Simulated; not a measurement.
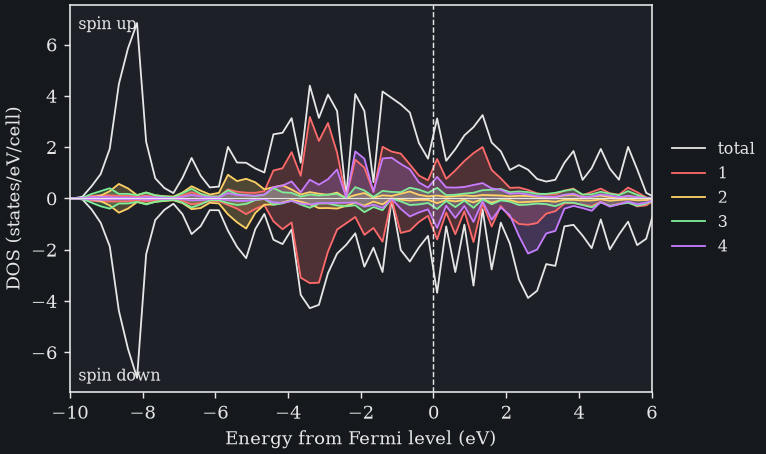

Density of states. Energies are counted from the Fermi level. The partial curves are projected on Löwdin-orthogonalised atomic shells. Spin-down states are drawn negative.

Calculation on ZnCrGaFe$_{2}$S (interface cell), 6 atoms in the cell.

Computed with an electronic-structure code: DFT with r2SCAN, PAW plane waves, spin-polarised, 5×5×3 k mesh.

**The numbered curves are projections. Which is which? The candidates: Cr, Fe, Ga, S.**

1 is Fe; 2 is S; 3 is Ga; 4 is Cr.

**Metal or insulator, and how many states lie at the Fermi level?**

It is a metal. The density of states at the Fermi level isn't well fixed here: it changes fast, and within 0.3 eV it runs from 3 to 6.8 per eV and cell.

This magnetic state lies 75 meV an atom above the lowest one found.

The run behind this (6 atoms in its input) took 3.7 min on one thread (processor not recorded). The program was a development build.
